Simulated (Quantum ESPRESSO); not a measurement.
# Band gap under strain: 1T-SrI₂ monolayer

Runs of 1T-SrI₂ monolayer, by vdW-DF-cx in Quantum ESPRESSO; each point is a run of its own. Spin–orbit coupling is left out.

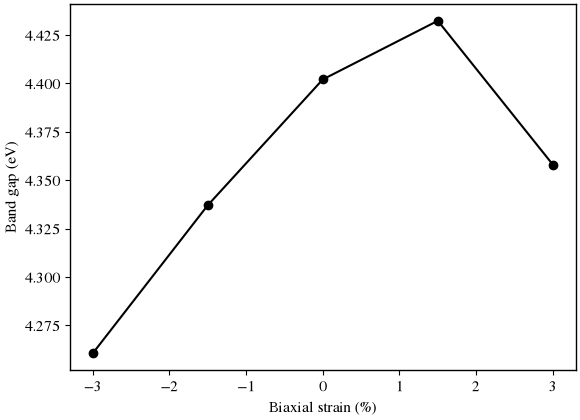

The gap is 4.40 eV in the starting cell, from which the strain counts, 4.26 eV at −3 % and 4.36 eV at +3 %. Among these cells the one at −1.5 % has the lowest energy, so the starting cell isn't quite the equilibrium of this functional. It is widest at 1.5 %. The gaps are taken between the mesh's k-points, so a finer mesh can make them a little smaller.

| Biaxial strain (%) | Band gap (eV) |
| --- | --- |
| −3 | 4.26 |
| −1.5 | 4.34 |
| 0 | 4.40 |
| 1.5 | 4.43 |
| 3 | 4.36 |

Values given without a source come from calculations.

Cost of the run (Quantum ESPRESSO, whole script of 5 runs, vdW-DF-cx, SrI2, k-mesh 12×12×1, cutoff 40 Ry): 7 min of wall time on 4 MPI ranks of Arm Neoverse V2, shared host.

[This study's Quantum ESPRESSO runs used version 7.5.]
